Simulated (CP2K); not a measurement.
# Core excitations of benzimidazole

Where do the core excitations of benzimidazole lie (N K edge), and which settings decide that?

Main program and level: CP2K 2026.2; linear-response TDDFT with core-valence separation, all-electron GAPW.

## Step 1: The structure

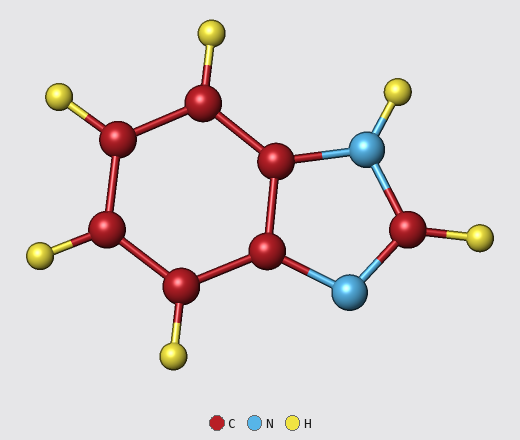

The starting structure, seen tilted (carbon red, nitrogen blue, hydrogen yellow).

Bond lengths: C1–C2 1.397 Å, C2–C3 1.400 Å, C3–C4 1.396 Å, C4–N5 1.371 Å, N5–C6 1.366 Å, C6–N7 1.313 Å, C4–C8 1.391 Å, N7–C8 1.374 Å, C1–C9 1.401 Å, C8–C9 1.402 Å, C1–H10 1.087 Å, C2–H11 1.088 Å, C3–H12 1.084 Å, N5–H13 1.009 Å. Angles: C1–C2–C3 121.4°, C1–C2–H11 119.3°, C3–C2–H11 119.3°, C2–C1–C9 120.8°, C2–C1–H10 119.8°, C9–C1–H10 119.4°, C2–C3–C4 116.6°, C2–C3–H12 121.3°, C4–C3–H12 122.1°, C3–C4–N5 132.5°, C3–C4–C8 123.3°, N5–C4–C8 104.2°, C4–N5–C6 108.0°, C4–N5–H13 126.0°.

## Step 2: Relaxing the start structure

The start structure is a rough guess, built from the bonding pattern.

Input file run.inp:

```
&GLOBAL
  PROJECT mol
  RUN_TYPE GEO_OPT
  PRINT_LEVEL LOW
  PREFERRED_DIAG_LIBRARY SCALAPACK
&END GLOBAL
&MOTION
  &GEO_OPT
    OPTIMIZER BFGS
    MAX_ITER 60
    MAX_FORCE 6.0E-4
    MAX_DR 6.0E-3
    RMS_DR 3.0E-3
  &END GEO_OPT
&END MOTION
&FORCE_EVAL
  &DFT
    BASIS_SET_FILE_NAME BASIS_MOLOPT_UZH
    POTENTIAL_FILE_NAME POTENTIAL_UZH
    CHARGE 0
    &MGRID
      CUTOFF 320
      REL_CUTOFF 40
    &END MGRID
    &SCF
      EPS_SCF 1.0E-6
      MAX_SCF 60
    &END SCF
    &XC
      &XC_FUNCTIONAL PBE
      &END XC_FUNCTIONAL
    &END XC
  &END DFT
  &SUBSYS
    &CELL
      ABC 14 14 14
      PERIODIC XYZ
    &END CELL
    &TOPOLOGY
      &CENTER_COORDINATES
      &END CENTER_COORDINATES
    &END TOPOLOGY
    &COORD
      C    -2.046700   -0.501000    0.003100
      C    -1.828800    0.878900    0.038500
      C    -0.534300    1.412300    0.042400
      C     0.519600    0.496700    0.009100
      N     1.882200    0.652100    0.002300
      C     2.448700   -0.590800   -0.035800
      N     1.540300   -1.538800   -0.053900
      C     0.333700   -0.881800   -0.026500
      C    -0.970300   -1.397000   -0.029700
      H    -3.063100   -0.887600    0.001000
      H    -2.683000    1.552800    0.063600
      H    -0.367100    2.483300    0.069900
      H     2.379600    1.530000    0.021900
      H     3.520000   -0.740400   -0.048500
      H    -1.130800   -2.468800   -0.057300
    &END COORD
    &KIND C
      BASIS_SET TZV2P-MOLOPT-PBE-GTH-q4
      POTENTIAL GTH-PBE-q4
    &END KIND
    &KIND N
      BASIS_SET TZV2P-MOLOPT-PBE-GTH-q5
      POTENTIAL GTH-PBE-q5
    &END KIND
    &KIND H
      BASIS_SET TZV2P-MOLOPT-PBE-GTH-q1
      POTENTIAL GTH-PBE-q1
    &END KIND
  &END SUBSYS
&END FORCE_EVAL
```

The run is started by

```
$ OMP_NUM_THREADS=2 cp2k.psmp -i run.inp -o run.out
```

Numbers of over 12 decimals in the logs are rounded to 6 here.

What it wrote:

```text
 [... set-up and first SCF ...]
    19 DIIS/Diag.  0.79E-06    1.6     0.00000079       -63.2707078581 -1.10E-12
  *** SCF run converged in    19 steps ***
  Electronic density on regular grids:        -43.9999999999        0.0000000001
  Core density on regular grids:               43.9999999969       -0.0000000031
  Total charge density on r-space grids:       -0.0000000031
  Total charge density g-space grids:          -0.0000000031
  Overlap energy of the core charge distribution:               3.45261e-06
[...]
Total charge density on r-space grids:       -0.0000000030
  Total charge density g-space grids:          -0.0000000030
  Overlap energy of the core charge distribution:               3.0873e-06
  Self energy of the core charge distribution:               -151.454859
  Core Hamiltonian energy:                                     46.805792
  Hartree energy:                                              60.765755
  Exchange-correlation energy:                                -19.389484
  Total energy:                                               -63.272793
 ENERGY| Total FORCE_EVAL ( QS ) energy [hartree]            -63.272793
```

Run time: 2.8 min. Hardware: 2 threads of Arm Neoverse V2, shared host; peak memory 1.5 GiB.

The optimisation converged. Bond lengths (Å): C1–C2 1.412, C1–C9 1.393, C2–C3 1.395, C3–C4 1.397, C4–N5 1.386, C4–C8 1.420, N5–C6 1.382, C6–N7 1.317, N7–C8 1.394, C8–C9 1.402, C–H 1.087 to 1.090, N–H 1.013.

## Step 3: N K edge, PBEh(45%), aug-cc-pVDZ

One atom of each bonding pattern is excited: N5 (bonded to 2 C and H) and N7 (bonded to 2 C).

Input file run.inp:

```
&GLOBAL
  PROJECT mol
  RUN_TYPE ENERGY
  PRINT_LEVEL LOW
  PREFERRED_DIAG_LIBRARY SCALAPACK
&END GLOBAL
&FORCE_EVAL
  &DFT
    BASIS_SET_FILE_NAME EMSL_BASIS_SETS
    POTENTIAL_FILE_NAME POTENTIAL
    AUTO_BASIS RI_XAS MEDIUM
    CHARGE 0
    &MGRID
      CUTOFF 300
      REL_CUTOFF 50
      NGRIDS 5
    &END MGRID
    &QS
      METHOD GAPW
    &END QS
    &POISSON
      PERIODIC NONE
      PSOLVER WAVELET
    &END POISSON
    &SCF
      SCF_GUESS ATOMIC
      EPS_SCF 1.0E-07
      MAX_SCF 60
    &END SCF
    &XC
      &XC_FUNCTIONAL
        &HYB_GGA_XC_PBEH
          _BETA 0.45
        &END HYB_GGA_XC_PBEH
      &END XC_FUNCTIONAL
      &HF
        FRACTION 0.45
        &MEMORY
          MAX_MEMORY 6000
        &END MEMORY
      &END HF
    &END XC
    &XAS_TDP
      &DONOR_STATES
        DEFINE_EXCITED BY_INDEX
        ATOM_LIST 5 7
        STATE_TYPES 1s 1s
        N_SEARCH 9
        LOCALIZE
      &END DONOR_STATES
      TAMM_DANCOFF T
      N_EXCITED 30
      GRID N 150 200
      &KERNEL
        RI_REGION 3
        &XC_FUNCTIONAL
          &HYB_GGA_XC_PBEH
            _BETA 0.45
          &END HYB_GGA_XC_PBEH
        &END XC_FUNCTIONAL
        &EXACT_EXCHANGE
          FRACTION 0.45
        &END EXACT_EXCHANGE
      &END KERNEL
    &END XAS_TDP
    &LOCALIZE
    &END LOCALIZE
  &END DFT
  &SUBSYS
    &CELL
      ABC 15 15 15
      PERIODIC NONE
    &END CELL
    &TOPOLOGY
      &CENTER_COORDINATES
      &END CENTER_COORDINATES
    &END TOPOLOGY
    &COORD
      C    -2.042523   -0.510135    0.004901
      C    -1.826307    0.884548    0.040313
      C    -0.539658    1.422979    0.045177
      C     0.520513    0.513107    0.011538
      N     1.897452    0.669754    0.006750
      C     2.445419   -0.598517   -0.040205
      N     1.545968   -1.559482   -0.066818
      C     0.322265   -0.892584   -0.031172
      C    -0.980631   -1.411326   -0.030830
      H    -3.065453   -0.885394    0.004130
      H    -2.684134    1.555823    0.064798
      H    -0.378404    2.500425    0.073067
      H     2.408071    1.544972    0.025698
      H     3.522054   -0.746306   -0.049865
      H    -1.144633   -2.487864   -0.057482
    &END COORD
    &KIND C
      BASIS_SET aug-cc-pVDZ
      POTENTIAL ALL
    &END KIND
    &KIND N
      BASIS_SET aug-cc-pVDZ
      POTENTIAL ALL
    &END KIND
    &KIND H
      BASIS_SET aug-cc-pVDZ
      POTENTIAL ALL
    &END KIND
  &END SUBSYS
&END FORCE_EVAL
```

What it wrote:

```text
[banner, memory and clock lines left out]
 [... set-up lines ...]
 [... banner ...]
 TOTAL NUMBERS AND MAXIMUM NUMBERS
  Total number of            - Atomic kinds:                                   3
                             - Atoms:                                         15
                             - Shell sets:                                   102
                             - Shells:                                       111
                             - Primitive Cartesian functions:                195
                             - Cartesian basis functions:                    279
                             - Spherical basis functions:                    261
  Maximum angular momentum of the orbital basis functions:                     2
 SCF PARAMETERS         Density guess:                                    ATOMIC
                        max_scf:                                              60
                        max_scf_history:                                       0
                        max_diis:                                              4
                        eps_scf:                                        1.00E-07
                        eps_scf_history:                                0.00E+00
                        eps_diis:                                       1.00E-01
                        eps_eigval:                                     1.00E-05
                        level_shift [a.u.]:                             0.000000
                        Mixing method:                           DIRECT_P_MIXING
                        No outer SCF
 Extrapolation method: initial_guess
 Number of electrons:                                                         62
 Number of occupied orbitals:                                                 31
 Number of molecular orbitals:                                                31
 Number of orbital functions:                                                261
 Number of independent orbital functions:                                    261
 SCF WAVEFUNCTION OPTIMIZATION
  Step     Update method      Time    Convergence         Total energy    Change
     1 P_Mix/Diag. 0.40E+00   33.8     6.75768598      -382.7175256774 -3.83E+02
     2 P_Mix/Diag. 0.40E+00    5.8     3.86008599      -381.0860254474  1.63E+00
     3 P_Mix/Diag. 0.40E+00    5.8     2.27601155      -380.3234557439  7.63E-01
     4 P_Mix/Diag. 0.40E+00    5.7     1.34335157      -379.9480259509  3.75E-01
     5 P_Mix/Diag. 0.40E+00    5.6     0.79360577      -379.7532657176  1.95E-01
     6 P_Mix/Diag. 0.40E+00    5.7     0.46712331      -379.6477154355  1.06E-01
     7 P_Mix/Diag. 0.40E+00    5.6     0.27901640      -379.5885877517  5.91E-02
     8 P_Mix/Diag. 0.40E+00    5.6     0.17513895      -379.5546802544  3.39E-02
     9 P_Mix/Diag. 0.40E+00    5.7     0.11039647      -379.5349250088  1.98E-02
    10 P_Mix/Diag. 0.40E+00    5.6     0.06983436      -379.5232946961  1.16E-02
    11 DIIS/Diag.  0.56E-03    5.8     0.04909715      -379.5164014774  6.89E-03
    12 DIIS/Diag.  0.26E-04    5.6     0.00012013      -379.5061963608  1.02E-02
    13 DIIS/Diag.  0.99E-05    5.6     0.00008900      -379.5061963662 -5.46E-09
    14 DIIS/Diag.  0.72E-05    5.7     0.00005262      -379.5061963669 -6.50E-10
    15 DIIS/Diag.  0.22E-05    5.6     0.00001410      -379.5061963671 -1.95E-10
    16 DIIS/Diag.  0.11E-05    5.6     0.00000176      -379.5061963671 -1.87E-11
    17 DIIS/Diag.  0.96E-06    5.6     0.00000083      -379.5061963671 -1.31E-12
    18 DIIS/Diag.  0.18E-06    5.7     0.00000033      -379.5061963671 -1.02E-12
    19 DIIS/Diag.  0.52E-07    5.7     0.00000012      -379.5061963671  4.55E-13
    20 DIIS/Diag.  0.24E-07    5.7     0.00000006      -379.5061963671  1.71E-13
  *** SCF run converged in    20 steps ***
  Electronic density on regular grids:        -45.2164342034       16.7835657966
  Core density on regular grids:               62.0000000000       -0.0000000000
  Hard and soft densities (Lebedev):         -361.9153776937     -345.1318114468
  Total Rho_soft + Rho1_hard - Rho1_soft      -62.0000004503
  Total charge density (r-space):              -0.0000004503
  Total Rho_soft + Rho0_soft (g-space):        -0.0000005356
  Overlap energy of the core charge distribution:               1.20686e-05
  Self energy of the core charge distribution:               -307.851224
  Core Hamiltonian energy:                                    -63.300704
  Hartree energy:                                             119.690607
  Exchange-correlation energy:                                -11.922596
  Hartree-Fock Exchange energy:                               -23.230378
  GAPW| Exc from hard and soft atomic rho1:                   -18.476427
  GAPW| local Eh = 1 center integrals:                        -74.415486
  Total energy:                                              -379.506196
  !===========================================================================!
  !                              XAS TDP                                      !
  !    Starting TDDFPT driven X-rays absorption spectroscopy calculations     !
  !===========================================================================!
  # Create and initialize the XAS_TDP environment
 LOCALIZE| The spread relative to a set of orbitals is computed
 LOCALIZE| Orbitals to be localized: Those with index between          1 and        9
 LOCALIZE| Spread defined by the Berry phase operator
 LOCALIZE| Optimal unitary transformation generated by Jacobi algorithm
  XAS_TDP| Reference calculation: Restricted Closed-Shell Kohn-Sham
  XAS_TDP| Tamm-Dancoff Approximation (TDA): On
  XAS_TDP| Transition Dipole Representation: VELOCITY
  XAS_TDP| EPS_PGF_XAS: 1.0E-05 (= EPS_PGF_ORB)
  XAS_TDP| EPS_FILTER: 1.0E-10
  XAS_TDP| Radial Grid(s) Info: Kind,  na,  nr
                                   N, 150, 200
  XAS_TDP| RI Region's Radius:  3.00 Ang
  XAS_TDP| XC Kernel Functional(s) used for the kernel:
 [... set-up lines ...]
  XAS_TDP| Exact Exchange Kernel: Yes
  EXACT_EXCHANGE| Scale: 0.450
  EXACT_EXCHANGE| Potential : Coulomb
  EXACT_EXCHANGE| EPS_SCREENING: 1.0E-08
  XAS_TDP| Overlap matrix occupation:  1.00
  # Localizing core orbitals for better identification
    Spread Functional     sum_in -w_i ln(|z_in|^2)    sum_in w_i(1-|z_in|^2)
                          sum_in w_i(1-|z_in|^2)/n
    Initial Spread (Berry) :                 1.2123064933        1.2104634644
                                             0.1344959405
    Localization by iterative Jacobi rotation
    Localization  for spin   1 converged in      3 iterations
    Spread Functional     sum_in -w_i ln(|z_in|^2)    sum_in w_i(1-|z_in|^2)
                          sum_in w_i(1-|z_in|^2)/n
    Total Spread (Berry) :                   0.8309877609        0.8303501004
                                             0.0922611223
  # Diagonalize localized MOs wrt the KS matrix in the subspace of each excited
    atom for better donor state identification.
  # Assign the relevant subset of the    9  lowest energy MOs to excited atoms
                    Associated    Associated        Distance to   MO spread (Ang^2)
  Spin  MO index    atom index     atom kind    MO center (Ang)   -w_i ln(|z_ij|^2)
     1         1             5             N          1.370E-05           1.986E-02
     1         2             7             N          1.908E-04           1.985E-02
  # Integrating the xc kernel on the atomic grids ...
      Excited atom, natoms in RI_REGION:
                 5                    9
                 7                    8
  # Computing the RI 3-center Coulomb integrals ...
  # Computing the RI 3-center Exchange integrals for batch    1(/   1) of 2 atoms of kind: N
  # Start of calculations for donor state of type 1s for atom   5 of kind N
    The following localized MO(s) have been associated with the donor state(s)
    based on the overlap with the components of a minimal STO basis:
                                             Spin   MO index     overlap(sum)
                                                1          1          0.99027
    The next best overlap for spin 1 is 0.00000 for MO with index    1
    Mulliken population analysis retricted to the associated MO(s) yields:
                                                  Spin  MO index     charge
                                                     1         1      0.990
    Calculations done:
    First singlet XAS excitation energy (eV):                398.355337
  # Start of calculations for donor state of type 1s for atom   7 of kind N
    The following localized MO(s) have been associated with the donor state(s)
    based on the overlap with the components of a minimal STO basis:
                                             Spin   MO index     overlap(sum)
                                                1          2          0.99133
    The next best overlap for spin 1 is 0.00000 for MO with index    1
    Mulliken population analysis retricted to the associated MO(s) yields:
                                                  Spin  MO index     charge
                                                     1         2      0.991
    Calculations done:
    First singlet XAS excitation energy (eV):                395.556130
  !===========================================================================!
  !     End of TDDFPT driven X-rays absorption spectroscopy calculations      !
  !===========================================================================!
 ENERGY| Total FORCE_EVAL ( QS ) energy [hartree]           -379.506196
```

Run time: 2.6 min. Hardware: 2 threads; peak memory 4 GiB; 4.6 min of CPU time.

261 basis functions. The leading line of an atom is its first one with 35 % of the strongest within 2.5 eV of its lowest line over the strength cut. The first lines with a strength over 0.0015, states within 0.01 eV together:

| atom | energy (eV) | states | strength, one atom |
| --- | --- | --- | --- |
| N5 (bonded to 2 C and H) | 398.36 | 1 | 0.0276 |
|  | 399.21 | 1 | 0.0156 |
|  | 400.13 | 1 | 0.0031 |
|  | 401.32 | 1 | 0.0027 |
|  | 401.73 | 1 | 0.0021 |
|  | 401.85 | 1 | 0.0023 |
|  | 402.20 | 1 | 0.0016 |
| N7 (bonded to 2 C) | 395.56 | 1 | 0.0453 |
|  | 398.29 | 1 | 0.0062 |
|  | 399.34 | 1 | 0.0020 |
|  | 400.33 | 1 | 0.0020 |
|  | 401.45 | 2 | 0.0131 |
|  | 401.69 | 1 | 0.0024 |
|  | 402.13 | 1 | 0.0037 |

On this uncorrected scale the thresholds (GW2X ionisation energy less its shift, from the run below) lie at N5 402.2 and N7 400.3 eV; lines above them are discretised continuum.

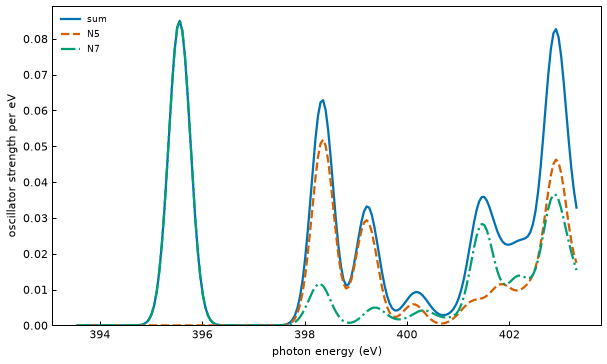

The N K spectrum of all atoms, Gaussian full width 0.5 eV.

[end of part 1 of 2]

[Banner, clock and machine lines of the logs are left out without a mark of their own.]

[Logs are printed without paths, hosts, clocks, repeated set-up lines and the standing remarks that a program may print on its own settings, such as how far it seeks lower states.]

[Hosts, paths, dates, database ids (printed as entryN), source tags and the programs' standing remarks are cut or masked in the printed files.]
